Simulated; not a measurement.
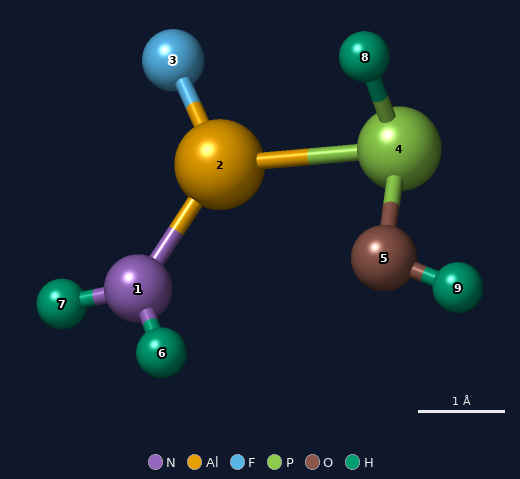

Figure 1. The structure as given in the input (ball-and-stick view, seen at a tilt; atoms are numbered from 1 in the order of the input). Sticks mark near contacts. Bond lengths as drawn: Al–F 1.65 Å, Al–N 1.75 Å, Al–P 2.33 Å, H–N 1.01 Å, H–O 0.96 Å, H–P 1.43 Å and O–P 1.68 Å.

**AlPNH4OF: geometry relaxation (part 1 of 2)**

The run: geometry relaxation of AlPNH4OF. Method and program: HF/3-21G, RHF.

The geometry comes from this level: PBE0-D4/def2-TZVP. Figures and captions count atoms from 1; the log counts them from 0 in places.

## The program's output
```
The last accepted step is kept in runs//last_step.txt (removed where the run ends without a failure and the disk answers)
Functional definition: HF
  name "HF"
  exchange = exact_x
  correlation = 0
725 factors; integrals over basis functions are off by at most 3.6e-4 eV
mean field evaluation 1: about -22024.0884 eV, gradient 4.5e1 eV
mean field evaluation 2: about -22024.2938 eV, gradient 4.6e1 eV
mean field evaluation 4: about -22028.4349 eV, gradient 2.2e0 eV
mean field evaluation 8: about -22028.4806 eV, gradient 2.9e-1 eV
mean field -22028.48106322 eV, -809.5317476326 hartree, gradient 2.2e-5 eV, S^2 0.000000; 0 other end points of the search recorded, 0 dependent functions left out
the calculation of the forces begins
reference -22028.48106322 eV, -809.5317476326 hartree; 28, 28 occupied and 33, 33 virtual orbitals, 725 factors
relax step   1: F+E_penalty+E_count = -22028.48106322 eV  Δ(F+E_penalty+E_count) = +0.000e0 eV  max|allowed force component| = 1.810e0 eV/Å  Δτ_max = 0.0000 Å  (39 SCF iters, accepted)
these checks for a lower state are left out or cut short: starts, cluster_reference, orbital_swaps, neighbouring_geometries, increment
725 factors; integrals over basis functions are off by at most 3.6e-4 eV
mean field evaluation 16: about -22028.1381 eV, gradient 6.9e0 eV
mean field -22028.55000074 eV, -809.5342810398 hartree, gradient 7.7e-6 eV, S^2 0.000000; 0 other end points of the search recorded, 0 dependent functions left out
[... from here on the field's lines of each further geometry are left out, up to the last ...]
relax step   2: F+E_penalty+E_count = -22028.55000074 eV  Δ(F+E_penalty+E_count) = -6.894e-2 eV  max|allowed force component| = 8.988e-1 eV/Å  Δτ_max = 0.1940 Å  (37 SCF iters, accepted)
relax step   3: F+E_penalty+E_count = -22028.58712570 eV  Δ(F+E_penalty+E_count) = -3.712e-2 eV  max|allowed force component| = 6.595e-1 eV/Å  Δτ_max = 0.0916 Å  (37 SCF iters, accepted)
relax step   4: F+E_penalty+E_count = -22028.59544753 eV  Δ(F+E_penalty+E_count) = -8.322e-3 eV  max|allowed force component| = 4.963e-1 eV/Å  Δτ_max = 0.0319 Å  (38 SCF iters, accepted)
relax step   5: F+E_penalty+E_count = -22028.60521279 eV  Δ(F+E_penalty+E_count) = -9.765e-3 eV  max|allowed force component| = 1.715e-1 eV/Å  Δτ_max = 0.0879 Å  (37 SCF iters, accepted)
relax step   6: F+E_penalty+E_count = -22028.60537752 eV  Δ(F+E_penalty+E_count) = -1.647e-4 eV  max|allowed force component| = 3.222e-1 eV/Å  Δτ_max = 0.0574 Å  (38 SCF iters, accepted)
relax step   7: F+E_penalty+E_count = -22028.60762454 eV  Δ(F+E_penalty+E_count) = -2.247e-3 eV  max|allowed force component| = 1.264e-1 eV/Å  Δτ_max = 0.0233 Å  (39 SCF iters, accepted)
relax step   8: F+E_penalty+E_count = -22028.60875032 eV  Δ(F+E_penalty+E_count) = -1.126e-3 eV  max|allowed force component| = 8.871e-2 eV/Å  Δτ_max = 0.0386 Å  (38 SCF iters, accepted)
relax step   9: F+E_penalty+E_count = -22028.60771596 eV  Δ(F+E_penalty+E_count) = +1.034e-3 eV  max|allowed force component| = 1.866e-1 eV/Å  Δτ_max = 0.1951 Å  (37 SCF iters, rejected (line search))
relax step  10: F+E_penalty+E_count = -22028.60893407 eV  Δ(F+E_penalty+E_count) = -1.837e-4 eV  max|allowed force component| = 1.328e-1 eV/Å  Δτ_max = 0.0952 Å  (38 SCF iters, accepted)
relax step  11: F+E_penalty+E_count = -22028.61034703 eV  Δ(F+E_penalty+E_count) = -1.413e-3 eV  max|allowed force component| = 1.425e-1 eV/Å  Δτ_max = 0.0963 Å  (37 SCF iters, accepted)
relax step  12: F+E_penalty+E_count = -22028.61145847 eV  Δ(F+E_penalty+E_count) = -1.111e-3 eV  max|allowed force component| = 7.033e-2 eV/Å  Δτ_max = 0.0257 Å  (37 SCF iters, accepted)
relax step  13: F+E_penalty+E_count = -22028.61163266 eV  Δ(F+E_penalty+E_count) = -1.742e-4 eV  max|allowed force component| = 5.202e-2 eV/Å  Δτ_max = 0.0093 Å  (38 SCF iters, accepted)
relax step  14: F+E_penalty+E_count = -22028.61184114 eV  Δ(F+E_penalty+E_count) = -2.085e-4 eV  max|allowed force component| = 2.512e-2 eV/Å  Δτ_max = 0.0256 Å  (39 SCF iters, accepted)
relax step  15: F+E_penalty+E_count = -22028.61189778 eV  Δ(F+E_penalty+E_count) = -5.664e-5 eV  max|allowed force component| = 2.786e-2 eV/Å  Δτ_max = 0.0119 Å  (38 SCF iters, accepted)
relax step  16: F+E_penalty+E_count = -22028.61194571 eV  Δ(F+E_penalty+E_count) = -4.793e-5 eV  max|allowed force component| = 1.969e-2 eV/Å  Δτ_max = 0.0147 Å  (39 SCF iters, accepted)
relax step  17: F+E_penalty+E_count = -22028.61195313 eV  Δ(F+E_penalty+E_count) = -7.417e-6 eV  max|allowed force component| = 1.159e-2 eV/Å  Δτ_max = 0.0066 Å  (39 SCF iters, accepted)
relax step  18: F+E_penalty+E_count = -22028.61192487 eV  Δ(F+E_penalty+E_count) = +2.826e-5 eV  max|allowed force component| = 2.616e-2 eV/Å  Δτ_max = 0.0138 Å  (39 SCF iters, rejected (line search))
relax step  19: F+E_penalty+E_count = -22028.61196522 eV  Δ(F+E_penalty+E_count) = -1.210e-5 eV  max|allowed force component| = 5.456e-3 eV/Å  Δτ_max = 0.0031 Å  (38 SCF iters, accepted)
relax step  20: F+E_penalty+E_count = -22028.61196651 eV  Δ(F+E_penalty+E_count) = -1.285e-6 eV  max|allowed force component| = 2.870e-3 eV/Å  Δτ_max = 0.0007 Å  (39 SCF iters, accepted)
the calculation of the forces begins
reference -22028.61196739 eV, -809.5365582722 hartree; 28, 28 occupied and 33, 33 virtual orbitals, 725 factors
relax step  21: F+E_penalty+E_count = -22028.61196739 eV  Δ(F+E_penalty+E_count) = -8.853e-7 eV  max|allowed force component| = 1.490e-3 eV/Å  Δτ_max = 0.0007 Å  (38 SCF iters, accepted)
```

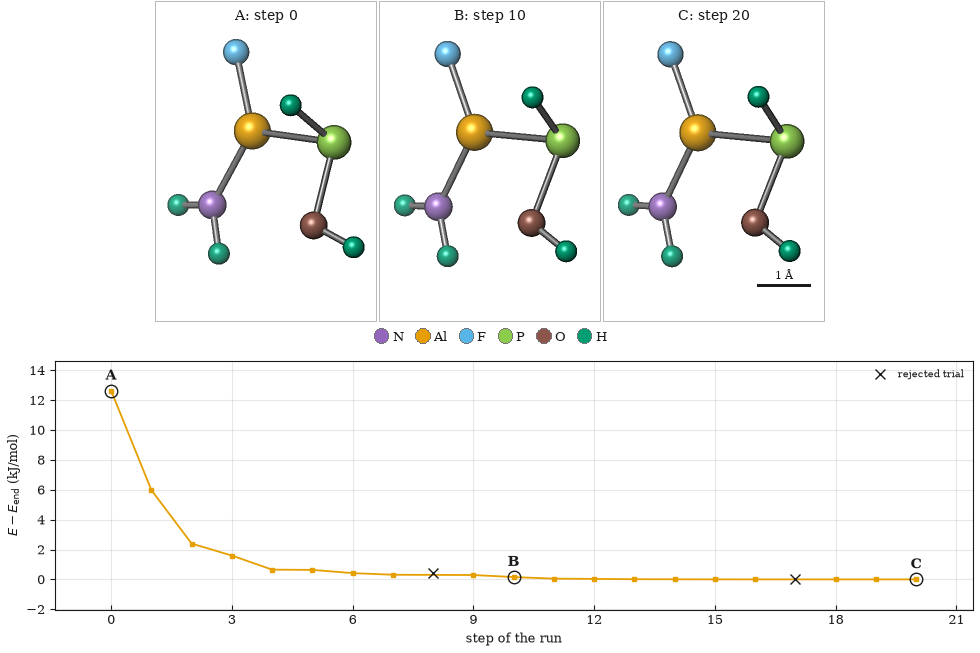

Figure 2. Frames of the relaxation (ball-and-stick view, seen at a tilt) above the curves, on which the letters mark them (the first geometry is step 0 here and step 1 in the log).

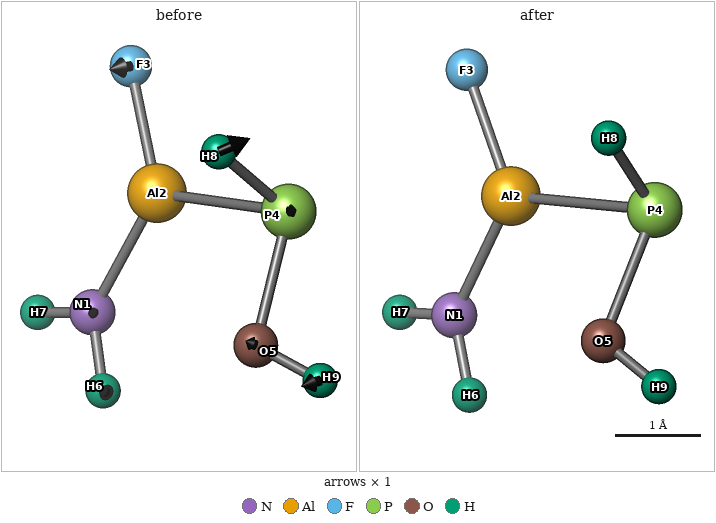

Figure 3. Before (left) and after (right) the relaxation, at one scale (ball-and-stick view, seen at a tilt). The black arrows give the displacements, at true length. H8 moves most after the best rigid fit: 0.41 Å. By element the largest moves are H 0.41 Å, F 0.30 Å, O 0.14 Å, P 0.11 Å, N 0.08 Å, Al 0.06 Å. Distances before and after: P4–O5 1.677 → 1.739 Å, Al2–P4 2.334 → 2.369 Å, Al2–F3 1.652 → 1.659 Å, O5–H9 0.960 → 0.966 Å. Among the angles that change: Al2–P4–H8 92.8° → 99.9°, Al2–P4–O5 96.2° → 90.7°, P4–O5–H9 109.0° → 113.4°. After 20 geometry steps the energy has fallen by 12.6 kJ/mol. Largest force component: 1.8 eV/Å at the start, 0.0015 eV/Å at the end. The line search rejected the trial steps at points 8, 17 (counted from 0) and went back. (Atoms are counted from 1 in the order of the input.)

```
725 factors; integrals over basis functions are off by at most 3.6e-4 eV
mean field -22028.61196739 eV, -809.5365582722 hartree, gradient 8.0e-6 eV, S^2 0.000000; 1 other end points of the search recorded, 0 dependent functions left out
the calculation of the forces begins
reference -22028.61196739 eV, -809.5365582722 hartree; 28, 28 occupied and 33, 33 virtual orbitals, 725 factors
Total energy: -22028.61196739 eV, -809.5365582722 hartree
Atom 0 at     1.520902     1.002190    -0.274329 Å, force    -0.000843     0.001120    -0.000362 eV/Å
Atom 1 at     0.870945    -0.518173     0.313503 Å, force    -0.000944     0.000199    -0.001089 eV/Å
Atom 2 at     1.872802    -1.496638     1.202779 Å, force     0.001011    -0.000660     0.000860 eV/Å
Atom 3 at    -1.309358    -1.262886    -0.237374 Å, force     0.000429    -0.001199     0.001490 eV/Å
Atom 4 at    -1.870209     0.380934    -0.324800 Å, force    -0.000604     0.000261    -0.000361 eV/Å
Atom 5 at     0.975552     1.701198    -0.742957 Å, force     0.000744    -0.000041     0.000086 eV/Å
Atom 6 at     2.469437     1.302609    -0.148741 Å, force    -0.000116    -0.000589     0.000242 eV/Å
Atom 7 at    -1.773507    -1.641889     1.054447 Å, force     0.000264     0.000284    -0.000992 eV/Å
Atom 8 at    -2.667963     0.486355    -0.859629 Å, force     0.000058     0.000624     0.000125 eV/Å
Dipole moment:    -0.158177     0.335526    -0.247768 e Å
```

## Trajectory as extended XYZ (Å, eV, eV/Å), 21 frames, from step=1 to step=21
```
9
Properties=species:S:1:pos:R:3:forces:R:3 step=1 energy=-22028.48106
N     1.4892    1.0046   -0.1858    0.1234   0.2299   0.0437
Al    0.8824   -0.5729    0.2852    0.3036   0.2952  -0.3087
F     1.9053   -1.6774    0.9660    0.1582  -0.0833   0.1309
P    -1.3227   -1.1961   -0.1584    0.5442  -1.8097   0.7945
O    -1.8899    0.3511   -0.4715   -0.4885   1.3078  -0.4647
H     0.8939    1.7227   -0.5659    0.1038  -0.1175   0.0472
H     2.4317    1.3389   -0.0724   -0.1616  -0.1036  -0.0300
H    -1.6432   -1.3102    1.2303   -0.2446  -0.2128  -0.0379
H    -2.6581    0.2930   -1.0446   -0.3384   0.4940  -0.1750
9
Properties=species:S:1:pos:R:3:forces:R:3 step=2 energy=-22028.55000
N     1.5155    1.0288   -0.1912   -0.0385  -0.0412  -0.2757
Al    0.9246   -0.5776    0.2020   -0.2396   0.1287   0.5502
F     1.9346   -1.6357    0.9845    0.0909   0.0005  -0.1418
P    -1.3397   -1.2384   -0.1011    0.2002  -0.8988   0.2198
O    -1.8608    0.3465   -0.4724   -0.3348   0.5861  -0.2252
H     0.9310    1.7303   -0.6125    0.0607  -0.0219   0.0940
H     2.4497    1.3679   -0.0527   -0.0365  -0.0665   0.0141
H    -1.8103   -1.4069    1.2488    0.2774   0.1204  -0.2498
H    -2.6560    0.3388   -1.0224    0.0201   0.1928   0.0144
9
Properties=species:S:1:pos:R:3:forces:R:3 step=3 energy=-22028.58713
N     1.5076    1.0203   -0.1919   -0.1572   0.1718  -0.0202
Al    0.9051   -0.5635    0.2737    0.0933  -0.0561   0.1120
F     1.9738   -1.6545    0.9357   -0.1165   0.1409  -0.0863
P    -1.3457   -1.2364   -0.0828    0.2431  -0.6595   0.2412
O    -1.8666    0.3458   -0.4975   -0.2592   0.3940  -0.1172
H     0.8968    1.7494   -0.5297    0.2098  -0.1673   0.0551
H     2.4569    1.3413   -0.1128   -0.1293  -0.0846  -0.0325
H    -1.8016   -1.3799    1.2704    0.0678   0.1350  -0.2063
H    -2.6376    0.3313   -1.0822    0.0483   0.1257   0.0543
9
Properties=species:S:1:pos:R:3:forces:R:3 step=4 energy=-22028.59545
N     1.4933    1.0164   -0.1917   -0.1400   0.1266  -0.0439
Al    0.9010   -0.5700    0.2770    0.1401  -0.0443   0.1043
F     1.9786   -1.6481    0.9461   -0.1324   0.1352  -0.0860
P    -1.3443   -1.2475   -0.0902    0.1790  -0.4963   0.1844
O    -1.8479    0.3502   -0.4893   -0.2085   0.3015  -0.1101
H     0.8819    1.7375   -0.5423    0.1736  -0.1374   0.0599
H     2.4411    1.3407   -0.1157   -0.1018  -0.0684  -0.0180
H    -1.7957   -1.3816    1.2624    0.0372   0.0890  -0.1529
H    -2.6195    0.3560   -1.0734    0.0528   0.0941   0.0623
9
Properties=species:S:1:pos:R:3:forces:R:3 step=5 energy=-22028.60521
N     1.4591    1.0053   -0.2023   -0.0850  -0.0007  -0.0269
Al    0.8931   -0.5846    0.2814    0.1714  -0.0299   0.0900
F     1.9871   -1.6265    0.9797   -0.1403   0.1063  -0.0818
P    -1.3399   -1.2805   -0.1079    0.0208   0.0129  -0.0084
O    -1.7923    0.3605   -0.4702   -0.1348  -0.0061  -0.1024
H     0.8460    1.7104   -0.5714    0.0408  -0.0435   0.0214
H     2.4006    1.3398   -0.1238    0.0121  -0.0212   0.0007
H    -1.7917   -1.3944    1.2385   -0.0154  -0.0073  -0.0091
H    -2.5735    0.4236   -1.0411    0.1303  -0.0106   0.1165
9
Properties=species:S:1:pos:R:3:forces:R:3 step=6 energy=-22028.60538
N     1.4629    1.0025   -0.2133    0.1065   0.1755  -0.0521
Al    0.8994   -0.5686    0.2902   -0.1716  -0.3222   0.0953
F     1.9673   -1.6064    1.0232   -0.0153   0.0395  -0.0198
P    -1.3270   -1.2771   -0.1371    0.0585   0.0177  -0.0125
O    -1.7948    0.3661   -0.4651    0.1887  -0.0288   0.1471
H     0.8583    1.7045   -0.5956   -0.0003   0.0397  -0.0209
H     2.4071    1.3257   -0.1313    0.0418   0.0648  -0.0189
H    -1.7870   -1.4285    1.2023   -0.0167  -0.0104   0.0169
H    -2.5975    0.4354   -0.9904   -0.1916   0.0243  -0.1351
9
Properties=species:S:1:pos:R:3:forces:R:3 step=7 energy=-22028.60763
N     1.4662    1.0062   -0.2101    0.0058   0.0410  -0.0182
Al    0.8954   -0.5718    0.2897    0.0013  -0.1264   0.0637
F     1.9718   -1.6142    1.0068   -0.0542   0.0631  -0.0361
P    -1.3306   -1.2782   -0.1254    0.0153   0.0193  -0.0100
O    -1.8006    0.3628   -0.4613    0.0272  -0.0103   0.0185
H     0.8607    1.7113   -0.5875    0.0124   0.0063  -0.0040
H     2.4107    1.3311   -0.1318    0.0232   0.0185  -0.0076
H    -1.7934   -1.4211    1.2140   -0.0047  -0.0173   0.0085
H    -2.5916    0.4275   -1.0115   -0.0263   0.0057  -0.0148
```

Run time: a run of the calculation behind this (9 atoms in its input) took 60 s of wall time on one thread of Intel Xeon Platinum 8259CL (Skylake/Cascade Lake). The command was `dft run input.yaml --threads 1 --pin off --max-ram 3480MiB --events-out events.jsonl --progress --plain --runs-dir runs`. The host was shared, so the time is rough. The program was a development build.
